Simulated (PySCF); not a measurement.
# doublet [B2O3]+: levels of theory compared

We compute a comparison of 6 runs (U-r2SCAN/6-311+G**, UB3LYP/6-311+G**, UBLYP/6-311+G**, UM06-2X/6-311+G**, UM06-L/6-311+G**, UPBE0/6-311+G**) of doublet [B2O3]+. The job is set up through a Python script.

The calculation is run with PySCF 2.14.0.

1 further run of the same task is left out (set aside as unsound or not needed). Runs told in other sessions of the task aren't counted.

## Step 1: The structure to begin with

The species is [B2O3]+ (5 atoms), meant as a doublet with charge +1. SMILES of the parent species: `O=BOB=O`. The coordinates come from a GFN2-xTB relaxation. That shape belongs to the parent species and isn't relaxed for this state.

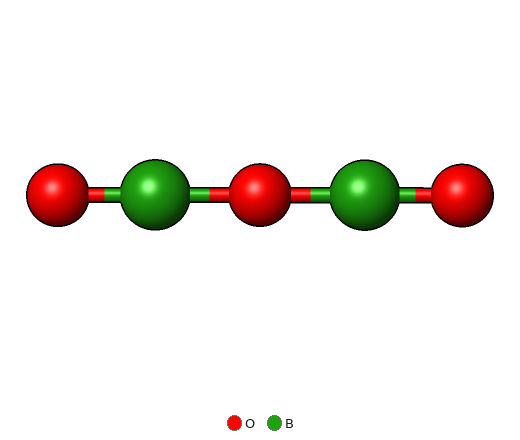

Viewed from a chosen angle; oxygen red, boron green.

## Step 2: The energy at U-r2SCAN/6-311+G(d,p) (run 1)

Contents of run.py:

```python
from pyscf import gto, dft

molecule = gto.M(
    atom='''
O       -0.951530       0.213240      -2.280750
B       -0.493950       0.113000      -1.181890
O       -0.000100       0.000590       0.000160
B        0.493420      -0.108740       1.182470
O        0.952160      -0.218090       2.280010
''',
    basis='6-311+g**',
    verbose=3,
    charge=1,
    spin=1,
    max_memory=1860,
)

mf = dft.UKS(molecule, xc='r2scan')
mf.conv_tol = 1e-10
mf.grids.level = 5
mf.kernel()
if not mf.converged:
    mf = mf.newton().run(mf.mo_coeff, mf.mo_occ)

energy = mf.e_tot
print('Final energy', energy)
```

Started as:

```sh
OMP_NUM_THREADS=1 python run.py
```

What it wrote:

```text
WARN: HOMO -0.456711780927214 >= LUMO -0.456711780927213

converged SCF energy = -275.023771129842  <S^2> = 0.76675306  2S+1 = 2.0166835
Final energy -275.0237711298422
```

It took 3.2 min on 1 thread of Arm Neoverse V1, shared host; peak memory 0.64 GiB.

## Step 3: The energy at UB3LYP/6-311+G(d,p) (run 2)

Contents of calc.py:

```python
from pyscf import gto, dft

system = gto.Mole()
system.atom = '''
O     -1.798131     0.402965    -4.309993
B     -0.933430     0.213539    -2.233448
O     -0.000189     0.001115     0.000302
B      0.932429    -0.205489     2.234544
O      1.799322    -0.412130     4.308594
'''
system.basis = '6-311+g**'
system.verbose = 3
system.max_memory = 1860
system.charge = 1
system.unit = 'bohr'
system.spin = 1
system.build()

mf = dft.UKS(system, xc='b3lyp')
mf.grids.level = 5
mf.conv_tol = 1e-10
mf.kernel()
if not mf.converged:
    mf = mf.newton().run(mf.mo_coeff, mf.mo_occ)

e_final = mf.e_tot
print('E(%s) = %.9f' % ('B3LYP', e_final))
```

Started as:

```sh
OMP_NUM_THREADS=1 python calc.py
```

What it wrote:

```text
converged SCF energy = -275.166542419843  <S^2> = 0.77148785  2S+1 = 2.0213736
E(B3LYP) = -275.166542420
```

It took 69 s on 1 thread of Arm Neoverse V1, shared host; peak memory 0.59 GiB.

Runs 3 to 5 aren't shown in full; the table further down has their settings and results.

## Step 4: The energy at UPBE0/6-311+G(d,p) (run 6)

Contents of input.py:

```python
from pyscf import gto, dft

system = gto.M(
    atom=[
    ('O', (-0.951530, 0.213240, -2.280750)),
    ('B', (-0.493950, 0.113000, -1.181890)),
    ('O', (-0.000100, 0.000590, 0.000160)),
    ('B', (0.493420, -0.108740, 1.182470)),
    ('O', (0.952160, -0.218090, 2.280010)),
],
    basis='6-311+g**',
    verbose=4,
    charge=1,
    max_memory=1860,
    spin=1,
)

mf = dft.UKS(system)
mf.xc = 'pbe0'
mf.grids.level = 5
mf.conv_tol = 1e-10
mf.kernel()
if not mf.converged:
    mf = mf.newton().run(mf.mo_coeff, mf.mo_occ)

e_tot = mf.e_tot
print('E(%s) = %.9f' % ('PBE0', e_tot))
```

Started as:

```sh
OMP_NUM_THREADS=1 python input.py
```

What it wrote:

```text
PySCF version 2.14.0

[... 52 lines left out ...]
WARN: beta  nocc = 16  HOMO -0.470061269809199 >= LUMO -0.470061254964079
[... 1 line left out ...]
WARN: HOMO -0.470061254964078 >= LUMO -0.470061254964079
[... 58 lines left out ...]
converged SCF energy = -274.841098160456  <S^2> = 0.77834351  2S+1 = 2.0281455
E(PBE0) = -274.841098160
```

Run time: 71 s. Hardware: 1 thread of Arm Neoverse V1, shared host; peak memory 0.59 GiB.

## Step 5: All runs side by side

```tsv
run	level	energy (Eh)	HOMO energy (eV)	LUMO energy (eV)	⟨S²⟩	wall time
1	U-r2SCAN/6-311+G**	-275.023771	-16.08	-15.39	0.767	3.2 min
2	UB3LYP/6-311+G**	-275.166542	-16.58	-15.02	0.771	69 s
3	UBLYP/6-311+G**	-275.147001	-15.60	-15.39	0.757	64 s
4	UM06-2X/6-311+G**	-275.046662	-17.39	-14.35	0.794	3.2 min
5	UM06-L/6-311+G**	-275.138563	-15.98	-15.33	0.764	3.1 min
6	UPBE0/6-311+G**	-274.841098	-16.58	-14.80	0.778	71 s
```

## Step 6: What came out

| quantity | value |
| --- | --- |
| run 6: total energy | -274.84110 Eh |
| run 6: HOMO energy (highest over α and β) | -16.58 eV |
| run 6: LUMO energy (lowest over α and β) | -14.80 eV |
| run 6: ⟨S²⟩ | 0.778 |

Totals of different functionals can't be ranked against each other. All runs together took 13 min, the longest 3.2 min.
